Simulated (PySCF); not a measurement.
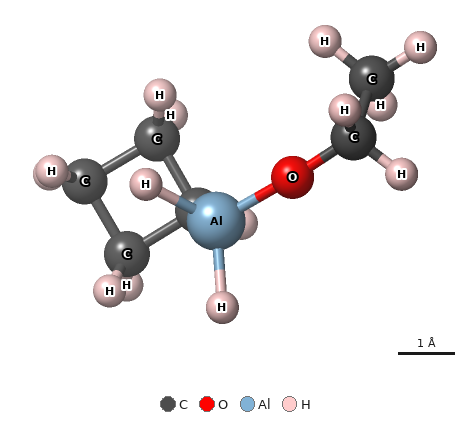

*The structure as given in the input (ball-and-stick view, seen at a tilt). Sticks mark near contacts.*

Bond lengths as drawn: Al–C 2.07 Å, Al–H 1.61 Å, Al–O 1.69 Å, C–C 1.53 to 1.55 Å, C–H 1.09 to 1.11 Å and C–O 1.37 Å.

## Geometry relaxation of C$_{6}$H$_{14}$AlO (charge −1)

C$_{6}$H$_{14}$AlO, charge −1, SMILES CC[O][AlH2-][CH]1CCC1, computed with PBE0-D3(BJ)/ma-def2-SVP geometry optimisation, gas phase (PySCF 2.14.0).

### Input file
```
{"job": {"xc": "PBE0", "basis": "ma-def2-SVP", "d3": "d3bj", "grid": 1, "kind": "geom"}, "charge": -1, "multiplicity": 1}
C      3.216249     0.264008     0.219671
C      2.848971    -1.039694    -0.495892
O      1.496281    -1.202665    -0.602648
Al    -0.189589    -1.281180    -0.642105
C     -1.107288     0.561187    -0.418155
C     -1.277239     0.975761     1.061373
C     -2.705170     0.430230     1.029715
C     -2.625188     0.290569    -0.490470
H      2.782013     0.258771     1.216312
H      4.298370     0.377230     0.292839
H      2.796194     1.103594    -0.328561
H      3.292440    -1.885538     0.061983
H      3.313119    -1.035701    -1.499621
H     -0.683800    -2.175748     0.601694
H     -0.827834     1.423970    -1.045204
H     -1.228756     2.054276     1.253398
H     -0.612410     0.466526     1.764757
H     -2.787805    -0.535209     1.527947
H     -3.487328     1.094838     1.415050
H     -3.214519     1.042645    -1.027878
H     -2.890260    -0.697811    -0.876689
H     -0.672806    -1.891056    -2.046304
```

The first line tells a small driver script what to run in PySCF; the rest is the geometry in Å.

Command:
```bash
OMP_NUM_THREADS=1 python <driver script> task.json out
```

### What the program printed
```
step   0  E = -553.99119355  max force = 0.045249
step   1  E = -553.99874107  max force = 0.008380
step   2  E = -554.00024726  max force = 0.002935
step   3  E = -554.00147167  max force = 0.003054
step   4  E = -553.99850821  max force = 0.007135
step   5  E = -554.00189850  max force = 0.004506
step   6  E = -554.00272712  max force = 0.004764
step   7  E = -554.00354545  max force = 0.002804
step   8  E = -554.00401157  max force = 0.005189
step   9  E = -554.00444615  max force = 0.004573
step  10  E = -554.00495454  max force = 0.001695
step  11  E = -554.00509009  max force = 0.003946
step  12  E = -554.00523658  max force = 0.001654
step  13  E = -554.00539953  max force = 0.000705
step  14  E = -554.00571855  max force = 0.001815
step  15  E = -554.00584294  max force = 0.001781
step  16  E = -554.00600248  max force = 0.001239
step  17  E = -554.00607474  max force = 0.001045
step  18  E = -554.00604599  max force = 0.000891
step  19  E = -554.00608243  max force = 0.000542
step  20  E = -554.00608343  max force = 0.000351
optimisation converged
```

### Trajectory as extended XYZ (Å, eV, eV/Å), 10 of the 21 frames kept, from step=0 to step=20
```
22
Properties=species:S:1:pos:R:3:forces:R:3 step=0 energy=-15074.86822
C     3.2163    0.2640    0.2197   -0.1300  -0.6769  -0.3746
C     2.8490   -1.0397   -0.4959   -0.9839   0.2599   0.1491
O     1.4963   -1.2027   -0.6027    2.3268   0.1448   0.0508
Al   -0.1896   -1.2812   -0.6421   -1.2996   0.8117  -0.1321
C    -1.1073    0.5612   -0.4182    0.1131  -0.1558  -0.0804
C    -1.2772    0.9758    1.0614    0.0817  -0.1661  -0.0682
C    -2.7052    0.4302    1.0297   -0.1852   0.1400   0.1149
C    -2.6252    0.2906   -0.4905    0.0736  -0.0440   0.0642
H     2.7820    0.2588    1.2163   -0.1540   0.0592   0.4676
H     4.2984    0.3772    0.2928    0.4583   0.1156   0.0648
H     2.7962    1.1036   -0.3286   -0.1460   0.4246  -0.2056
H     3.2924   -1.8855    0.0620    0.2407  -0.1882   0.0852
H     3.3131   -1.0357   -1.4996    0.2453  -0.0406  -0.2014
H    -0.6838   -2.1757    0.6017   -0.2917  -0.2259   0.3730
H    -0.8278    1.4240   -1.0452    0.3793  -0.1872  -0.2419
H    -1.2288    2.0543    1.2534    0.0291   0.3236   0.0708
H    -0.6124    0.4665    1.7648    0.2594  -0.0315   0.3647
H    -2.7878   -0.5352    1.5279   -0.0701  -0.3372   0.2112
H    -3.4873    1.0948    1.4150   -0.2343   0.1210   0.1565
H    -3.2145    1.0427   -1.0279   -0.1928   0.1962  -0.1973
H    -2.8903   -0.6978   -0.8767   -0.3123  -0.3244  -0.2276
H    -0.6728   -1.8911   -2.0463   -0.2075  -0.2189  -0.4438
22
Properties=species:S:1:pos:R:3:forces:R:3 step=2 energy=-15075.11458
C     3.0478    0.3443    0.3293    0.0574   0.0463   0.0419
C     2.8481   -0.9766   -0.4097    0.0551  -0.0467  -0.0400
O     1.5549   -1.2754   -0.6532   -0.1509  -0.0693  -0.0775
Al   -0.2136   -1.4022   -0.6940    0.0854  -0.0124   0.0266
C    -1.0803    0.4125   -0.4702   -0.0501   0.1045   0.0277
C    -1.1941    0.9466    0.9826   -0.0159  -0.0602   0.0203
C    -2.6467    0.4299    1.0181   -0.0244   0.0665   0.0037
C    -2.6301    0.3307   -0.5205    0.0211  -0.0734   0.0033
H     2.5598    0.3151    1.3180   -0.0031  -0.0018  -0.0336
H     4.1242    0.5561    0.4748   -0.0549   0.0116   0.0133
H     2.6001    1.1770   -0.2387    0.0033  -0.0321   0.0077
H     3.3502   -1.7809    0.1856   -0.0098   0.0361   0.0151
H     3.4352   -0.9250   -1.3624   -0.0182   0.0153   0.0480
H    -0.7478   -2.3727    0.5377    0.0292   0.0178  -0.0287
H    -0.6312    1.1293   -1.1857   -0.0069  -0.0523  -0.0017
H    -1.1461    2.0509    1.0665   -0.0196  -0.0170  -0.0278
H    -0.5089    0.5272    1.7443   -0.0015   0.0240  -0.0380
H    -2.7085   -0.5659    1.4846    0.0211   0.0040  -0.0197
H    -3.4115    1.0812    1.4804    0.0170  -0.0226   0.0061
H    -3.1223    1.1971   -1.0055    0.0305   0.0169   0.0397
H    -3.0777   -0.5850   -0.9559    0.0197   0.0544   0.0040
H    -0.6697   -2.0060   -2.1566    0.0151  -0.0097   0.0097
22
Properties=species:S:1:pos:R:3:forces:R:3 step=4 energy=-15075.06726
C     2.2994    0.4679    0.5145    0.2983  -0.0781  -0.0317
C     2.6777   -0.8313   -0.1929    0.1354  -0.0612  -0.0259
O     1.6643   -1.4456   -0.8603    0.2272  -0.0128  -0.1106
Al   -0.1031   -1.5681   -0.8457   -0.1864   0.0246  -0.0395
C    -0.8700    0.3008   -0.6209    0.0260  -0.1977   0.0555
C    -0.8545    0.8386    0.8292   -0.3669   0.0781   0.0509
C    -2.3171    0.3699    0.9597    0.0322  -0.0353  -0.0730
C    -2.4144    0.3759   -0.5802    0.0451   0.1044   0.1457
H     1.5767    0.2878    1.3245    0.2433  -0.0078  -0.0949
H     3.1985    0.9404    0.9479    0.0089   0.0312   0.0282
H     1.8374    1.1757   -0.1910   -0.0005   0.0113   0.0101
H     3.1313   -1.5137    0.5646    0.0167  -0.0147   0.1195
H     3.5131   -0.6160   -0.9004    0.0209   0.0941   0.0099
H    -0.5986   -2.5483    0.3771   -0.0661  -0.0036   0.1186
H    -0.3771    0.9413   -1.3745   -0.0091   0.0746  -0.0431
H    -0.7898    1.9442    0.8798    0.0286   0.0233   0.0438
H    -0.1214    0.4282    1.5471   -0.3225   0.0308  -0.0108
H    -2.3537   -0.6623    1.3426   -0.0073   0.0112   0.0077
H    -3.0231    0.9916    1.5393   -0.0064   0.0135  -0.0093
H    -2.8134    1.3439   -0.9453   -0.0179  -0.0057  -0.0123
H    -2.9993   -0.4304   -1.0573   -0.0109  -0.0396  -0.0199
H    -0.5356   -2.1851   -2.2899   -0.0885  -0.0405  -0.1189
22
Properties=species:S:1:pos:R:3:forces:R:3 step=7 energy=-15075.20433
C     2.5657    0.3378    0.4151   -0.1239   0.0091  -0.0414
C     2.7624   -0.9998   -0.2963    0.0987   0.1442   0.0680
O     1.6786   -1.4202   -1.0108    0.0164   0.0648  -0.0388
Al   -0.1038   -1.4428   -0.8145   -0.1423  -0.0938   0.0295
C    -0.9103    0.4068   -0.5246    0.0127   0.0165  -0.0629
C    -1.0145    0.9461    0.9253    0.1257   0.0095   0.0008
C    -2.4531    0.4140    0.9800   -0.0322  -0.0012   0.0248
C    -2.4599    0.3918   -0.5570   -0.0930  -0.0245  -0.0452
H     1.7984    0.2465    1.1980   -0.0297   0.0304   0.0328
H     3.4953    0.7025    0.8848    0.0527  -0.0454   0.0022
H     2.2102    1.0985   -0.2985    0.0313   0.0267  -0.0054
H     3.0682   -1.7408    0.4816    0.0161  -0.0790  -0.0341
H     3.6461   -0.8903   -0.9694   -0.0253  -0.0858   0.0084
H    -0.5485   -2.3779    0.4835    0.0672   0.0228  -0.0190
H    -0.4505    1.1032   -1.2529    0.0290   0.0071   0.0388
H    -0.9893    2.0522    0.9841   -0.0066   0.0129   0.0014
H    -0.3143    0.5574    1.6846    0.0329  -0.0112   0.0456
H    -2.4722   -0.6084    1.3867   -0.0036  -0.0226   0.0047
H    -3.2140    1.0204    1.5038   -0.0170  -0.0067  -0.0108
H    -2.8978    1.3241   -0.9647   -0.0108   0.0044  -0.0291
H    -2.9687   -0.4590   -1.0467    0.0026  -0.0107  -0.0212
H    -0.6933   -2.0522   -2.2237   -0.0011   0.0324   0.0511
22
Properties=species:S:1:pos:R:3:forces:R:3 step=9 energy=-15075.22884
C     2.6725    0.2842    0.4381    0.0382   0.0811   0.1255
C     2.7559   -1.0718   -0.2574    0.0553   0.0721  -0.0068
O     1.6757   -1.3561   -1.0444   -0.2352  -0.0133  -0.0423
Al   -0.1103   -1.3994   -0.7450    0.1898  -0.0110   0.0450
C    -0.9120    0.4560   -0.5361   -0.0416   0.1986  -0.0099
C    -1.0906    0.9886    0.9113   -0.0062  -0.1239   0.0372
C    -2.5204    0.4171    0.8868   -0.0439   0.0856   0.0297
C    -2.4616    0.4297   -0.6509    0.0347  -0.0791  -0.0534
H     1.8467    0.3062    1.1689    0.0162  -0.0068  -0.0379
H     3.6138    0.5165    0.9739   -0.0794  -0.0104  -0.0233
H     2.4812    1.0846   -0.2967    0.0236  -0.0396   0.0064
H     2.9269   -1.8497    0.5305   -0.0252   0.0359  -0.0661
H     3.6857   -1.0636   -0.8771   -0.0626  -0.0943   0.0344
H    -0.4102   -2.2167    0.6660    0.0397  -0.0355  -0.0463
H    -0.4041    1.1616   -1.2244   -0.0225  -0.0739  -0.0067
H    -1.0999    2.0954    0.9789   -0.0105  -0.0218  -0.0279
H    -0.4190    0.6109    1.7072   -0.0225   0.0086  -0.0653
H    -2.5282   -0.6160    1.2695    0.0025   0.0138  -0.0105
H    -3.3256    0.9875    1.3866    0.0190  -0.0105   0.0030
H    -2.8942    1.3620   -1.0681    0.0270   0.0017   0.0376
H    -2.9315   -0.4201   -1.1860    0.0480   0.0545   0.0479
H    -0.8112   -2.0907   -2.0580    0.0557  -0.0319   0.0298
22
Properties=species:S:1:pos:R:3:forces:R:3 step=11 energy=-15075.24636
C     2.7171    0.2827    0.4573   -0.0236  -0.0436   0.0434
C     2.6993   -1.0917   -0.2109    0.0308   0.2029  -0.0723
O     1.6733   -1.2428   -1.1093    0.0703  -0.0261   0.0644
Al   -0.0752   -1.3931   -0.7076   -0.0435   0.0072  -0.0377
C    -0.9188    0.4564   -0.5497   -0.0305  -0.0680  -0.0028
C    -1.1290    0.9735    0.8954   -0.0296   0.0106  -0.0077
C    -2.5712    0.4391    0.8199    0.0206  -0.0078  -0.0300
C    -2.4594    0.4725   -0.7167    0.0390   0.0135   0.0432
H     1.8050    0.4359    1.0562    0.0016   0.0149  -0.0072
H     3.5905    0.3916    1.1240    0.0225   0.0146   0.0314
H     2.7557    1.0790   -0.3037   -0.0067  -0.0082  -0.0057
H     2.6767   -1.8650    0.5934   -0.0050  -0.0166  -0.0061
H     3.6772   -1.2136   -0.7288    0.0211  -0.1085  -0.0153
H    -0.1778   -2.1705    0.7491   -0.0155  -0.0018   0.0056
H    -0.3589    1.1337   -1.2223   -0.0122   0.0153   0.0009
H    -1.1197    2.0793    0.9732    0.0048   0.0047   0.0029
H    -0.4870    0.5699    1.6996   -0.0007   0.0039   0.0080
H    -2.6158   -0.5994    1.1856   -0.0004  -0.0022   0.0018
H    -3.3776    1.0185    1.3052    0.0064   0.0078   0.0012
H    -2.8492    1.4278   -1.1227    0.0011   0.0023   0.0040
H    -2.9315   -0.3515   -1.2813   -0.0178  -0.0113  -0.0070
H    -0.7919   -2.2186   -1.9271   -0.0328  -0.0036  -0.0148
22
Properties=species:S:1:pos:R:3:forces:R:3 step=13 energy=-15075.25478
C     2.7816    0.3010    0.4521   -0.0057   0.0138  -0.0050
C     2.7052   -1.0747   -0.2059    0.0084  -0.0208  -0.0152
O     1.6698   -1.1945   -1.0960    0.0286   0.0200  -0.0153
Al   -0.0884   -1.3815   -0.7586   -0.0165  -0.0363   0.0294
C    -0.9552    0.4464   -0.5546    0.0162  -0.0036  -0.0036
C    -1.1305    0.9581    0.8980    0.0121   0.0044  -0.0045
C    -2.5743    0.4273    0.8555   -0.0088  -0.0044   0.0174
C    -2.4974    0.4562   -0.6817   -0.0286   0.0062  -0.0049
H     1.8745    0.4948    1.0465   -0.0049   0.0056   0.0020
H     3.6580    0.3862    1.1201   -0.0024  -0.0109  -0.0064
H     2.8478    1.0882   -0.3166    0.0087   0.0035  -0.0006
H     2.6494   -1.8389    0.6066   -0.0019  -0.0020   0.0013
H     3.6730   -1.2633   -0.7268   -0.0070   0.0016   0.0245
H    -0.2306   -2.2196    0.6618   -0.0046   0.0022   0.0051
H    -0.4238    1.1373   -1.2361    0.0055   0.0136  -0.0050
H    -1.1148    2.0635    0.9794   -0.0007   0.0020   0.0023
H    -0.4714    0.5511    1.6866    0.0058  -0.0018  -0.0015
H    -2.6171   -0.6091    1.2271    0.0065  -0.0018  -0.0002
H    -3.3654    1.0146    1.3560   -0.0035  -0.0032   0.0008
H    -2.8979    1.4100   -1.0801   -0.0101  -0.0010  -0.0050
H    -2.9841   -0.3693   -1.2332   -0.0020  -0.0004   0.0011
H    -0.7752   -2.1700   -2.0218    0.0050   0.0130  -0.0166
22
Properties=species:S:1:pos:R:3:forces:R:3 step=16 energy=-15075.27119
C     2.9820    0.3499    0.4078   -0.0269   0.0029  -0.0144
C     2.6188   -1.0309   -0.1349   -0.0050  -0.0219   0.0637
O     1.6669   -0.9865   -1.1199   -0.0505  -0.0069   0.0050
Al   -0.1109   -1.2665   -0.9789    0.0415   0.0314  -0.0119
C    -1.0790    0.4758   -0.5955   -0.0045   0.0372  -0.0126
C    -1.1099    0.9372    0.8843    0.0092  -0.0008  -0.0015
C    -2.5089    0.3065    1.0031    0.0008  -0.0092   0.0051
C    -2.6228    0.3542   -0.5317    0.0013  -0.0039  -0.0067
H     2.1042    0.8209    0.8789   -0.0049   0.0065  -0.0030
H     3.7908    0.2904    1.1586   -0.0045  -0.0030  -0.0017
H     3.3123    1.0088   -0.4119    0.0085  -0.0085  -0.0058
H     2.2997   -1.6646    0.7268    0.0007  -0.0031   0.0023
H     3.5538   -1.5060   -0.5155   -0.0050   0.0150  -0.0298
H    -0.3443   -2.3038    0.2883    0.0028  -0.0010  -0.0039
H    -0.7046    1.2349   -1.3090    0.0124  -0.0142  -0.0032
H    -1.1534    2.0385    1.0020   -0.0035  -0.0048  -0.0001
H    -0.3331    0.5574    1.5732    0.0136   0.0005   0.0009
H    -2.4368   -0.7333    1.3588   -0.0005  -0.0005  -0.0007
H    -3.2725    0.8345    1.6028   -0.0010  -0.0043   0.0029
H    -3.1518    1.2687   -0.8673    0.0019  -0.0028   0.0040
H    -3.1031   -0.5084   -1.0309    0.0043  -0.0026   0.0027
H    -0.6585   -1.8610   -2.4070    0.0094  -0.0059   0.0089
22
Properties=species:S:1:pos:R:3:forces:R:3 step=18 energy=-15075.27238
C     2.9989    0.3842    0.4168    0.0114  -0.0171  -0.0094
C     2.5399   -0.9846   -0.0776   -0.0217  -0.0458  -0.0406
O     1.6558   -0.9012   -1.1232    0.0281   0.0206   0.0098
Al   -0.1185   -1.1980   -1.1006   -0.0084   0.0064  -0.0112
C    -1.1261    0.4997   -0.6374   -0.0035  -0.0215   0.0017
C    -1.0666    0.9355    0.8480   -0.0007   0.0020   0.0039
C    -2.4072    0.2105    1.0646   -0.0030   0.0072  -0.0035
C    -2.6488    0.2782   -0.4553   -0.0010   0.0044   0.0098
H     2.1408    0.9702    0.7823   -0.0061   0.0002  -0.0031
H     3.7342    0.2916    1.2362    0.0033   0.0030   0.0069
H     3.4641    0.9492   -0.4074   -0.0050   0.0070  -0.0015
H     2.1142   -1.5472    0.7867   -0.0018   0.0153   0.0166
H     3.4441   -1.5621   -0.3843    0.0288   0.0177   0.0225
H    -0.4074   -2.3238    0.0762   -0.0075  -0.0016   0.0014
H    -0.8470    1.2811   -1.3696   -0.0037   0.0084   0.0033
H    -1.1734    2.0294    0.9916   -0.0033   0.0048   0.0011
H    -0.2119    0.6007    1.4647    0.0032   0.0003   0.0017
H    -2.2384   -0.8288    1.3859    0.0013  -0.0055  -0.0001
H    -3.1519    0.6744    1.7366   -0.0010   0.0017  -0.0031
H    -3.2619    1.1607   -0.7270   -0.0008   0.0038   0.0006
H    -3.1113   -0.6072   -0.9309   -0.0028  -0.0020  -0.0050
H    -0.5824   -1.6957   -2.5921   -0.0056  -0.0093  -0.0017
22
Properties=species:S:1:pos:R:3:forces:R:3 step=20 energy=-15075.27339
C     2.9702    0.4102    0.4010   -0.0058   0.0030   0.0108
C     2.5551   -0.9787   -0.0773   -0.0081   0.0180  -0.0027
O     1.6674   -0.9337   -1.1216    0.0069  -0.0067  -0.0024
Al   -0.1103   -1.2202   -1.0844    0.0026  -0.0041   0.0055
C    -1.1119    0.4852   -0.6309    0.0049  -0.0050   0.0003
C    -1.0653    0.9214    0.8555   -0.0013   0.0027  -0.0005
C    -2.4143    0.2079    1.0574    0.0011  -0.0018  -0.0013
C    -2.6388    0.2785   -0.4647    0.0012   0.0014   0.0004
H     2.0921    0.9712    0.7587    0.0007   0.0031   0.0004
H     3.7066    0.3519    1.2229    0.0015   0.0028  -0.0021
H     3.4162    0.9823   -0.4290    0.0008  -0.0025  -0.0042
H     2.1483   -1.5412    0.7967    0.0028  -0.0008  -0.0053
H     3.4808   -1.5256   -0.3759   -0.0062  -0.0112   0.0005
H    -0.3995   -2.3307    0.1073   -0.0017  -0.0002   0.0017
H    -0.8201    1.2666   -1.3583   -0.0009   0.0010   0.0007
H    -1.1656    2.0164    0.9967    0.0005   0.0000   0.0002
H    -0.2204    0.5804    1.4822   -0.0006  -0.0010   0.0006
H    -2.2574   -0.8331    1.3797   -0.0007   0.0006   0.0001
H    -3.1623    0.6781    1.7212   -0.0009  -0.0003   0.0004
H    -3.2391    1.1682   -0.7417    0.0003  -0.0007  -0.0012
H    -3.1058   -0.6011   -0.9468    0.0007   0.0000  -0.0008
H    -0.5862   -1.7377   -2.5655    0.0022   0.0018  -0.0013
```

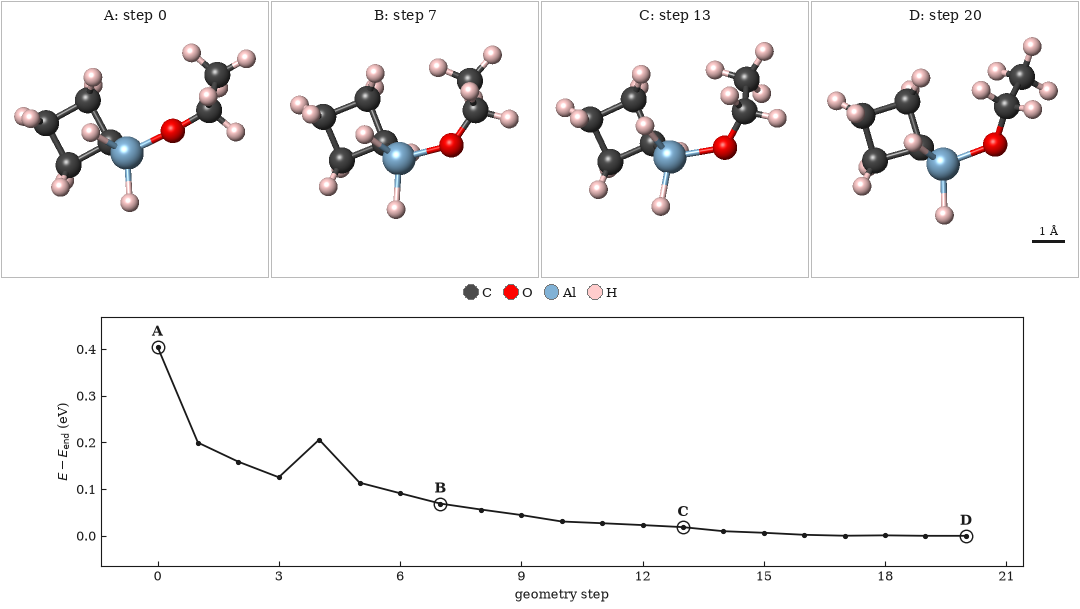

*Frames of the relaxation (ball-and-stick view, seen at a tilt) above the curves, on which the letters mark them (steps are counted from 0).*

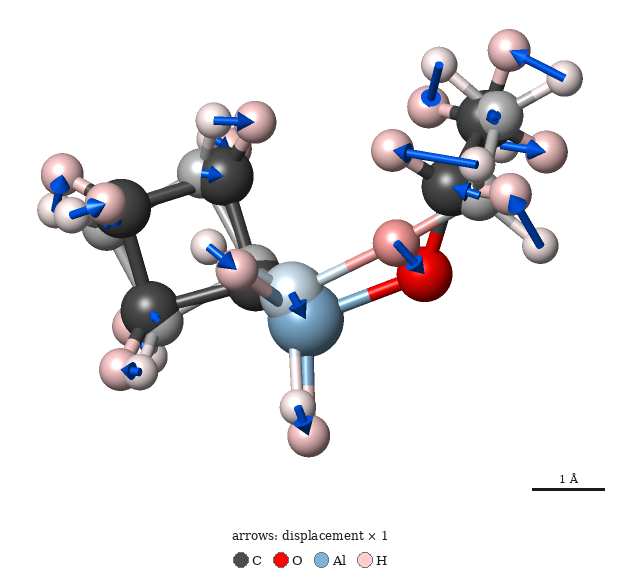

*Start (faint) and end (solid) with the displacements as blue arrows, at true length (ball-and-stick view, seen at a tilt). The two geometries are laid on each other by the best rigid fit.*

Over 20 geometry steps the energy falls by 0.405 eV. The largest force component goes from 2.3 to 0.018 eV/Å. H12 moves most after the best rigid fit: 1.32 Å. By element the largest moves are H 1.32 Å, O 0.66 Å, C 0.44 Å, Al 0.42 Å. Among the contacts that change: O3–Al4 1.688 → 1.801 Å, Al4–H14 1.610 → 1.654 Å, Al4–C5 2.070 → 2.029 Å, Al4–H22 1.605 → 1.639 Å. Among the angles that change: C2–O3–Al4 174.8° → 128.2°, Al4–C5–H15 121.5° → 108.4°, Al4–C5–C8 106.0° → 113.5°. (Atoms are counted from 1 in the order of the input.)

### Key numbers

```csv
quantity,value
outcome,converged
total energy,−554.006083 hartree
point group,C1
hardware,"1 CPU thread, shared host"
wall time,4.9 min
peak memory,1 GiB
```

Hardware used: one thread of Intel Xeon 6975P-C. The machine was shared with other jobs.
